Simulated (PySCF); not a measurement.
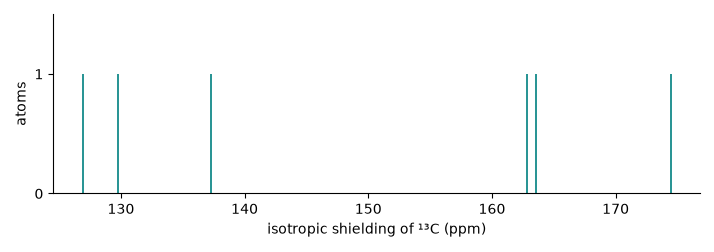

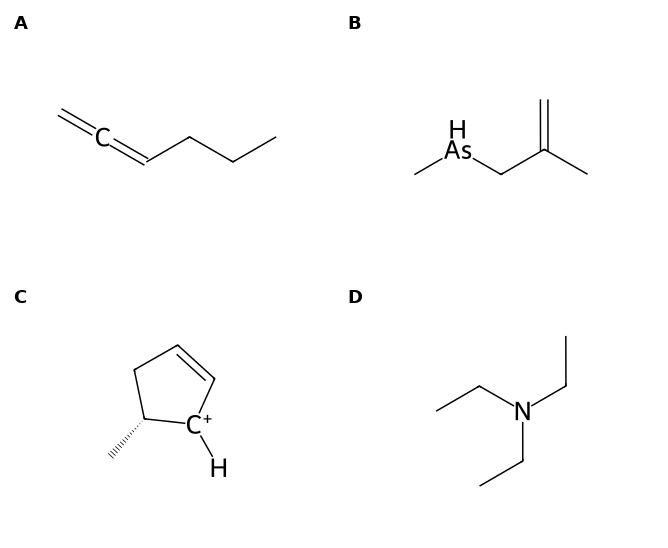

The sticks are computed shieldings of one of the molecules, for one fixed geometry (PBE0-D3(BJ)/def2-SVP) with near-equal lines merged to their mean. Low shielding means a high chemical shift. Method: GIAO B3LYP/pcSseg-1 NMR shielding, non-relativistic, gas phase (PySCF 2.14.0).

Which molecule gives this pattern?

D, `CCN(CC)CC`. Its 6 C atoms give lines at 126.9, 129.7, 137.3, 162.8, 163.5, 174.4 ppm.

Time and hardware: 4 timed runs behind this (B3LYP/pcSseg-1 NMR shielding; inputs of 15 to 22 atoms) took 15 to 29 s of wall time each, on one thread (processor not recorded).
